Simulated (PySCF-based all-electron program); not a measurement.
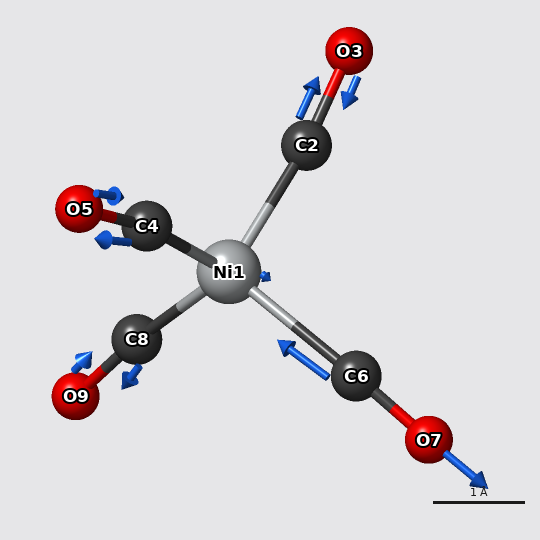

Arrows show the forces on the atoms, 0.1 Å of arrow for 1 eV/Å; forces under a tenth of the largest aren't drawn. Charge 0, singlet. Level of theory: PBE, all-electron, scalar-relativistic (Koelling-Harmon), large uncontracted Gaussian sets (PySCF-based all-electron program).

### On which atom is the force largest, and how large is it?

On C6: 7.38 eV/Å.

### Which bond do the forces act along most?

C6–O7, now 1.092 Å: the forces push its atoms apart, so a first step downhill lengthens it.

List the force components in the frame of the picture (x right, y up, z towards the viewer), in eV/Å.

```json
{"atom": "Ni1", "Fx": "0.99", "Fy": "−0.75", "Fz": "0.38"}
{"atom": "C2", "Fx": "2.15", "Fy": "4.68", "Fz": "−1.62"}
{"atom": "O3", "Fx": "−1.58", "Fy": "−3.66", "Fz": "1.11"}
{"atom": "C4", "Fx": "−3.90", "Fy": "0.41", "Fz": "4.08"}
{"atom": "O5", "Fx": "3.14", "Fy": "−0.50", "Fz": "−3.58"}
{"atom": "C6", "Fx": "−5.65", "Fy": "4.20", "Fz": "−2.21"}
{"atom": "O7", "Fx": "4.80", "Fy": "−3.98", "Fz": "1.54"}
{"atom": "C8", "Fx": "−1.95", "Fy": "−2.60", "Fz": "−1.76"}
{"atom": "O9", "Fx": "2.01", "Fy": "2.19", "Fz": "2.05"}
```
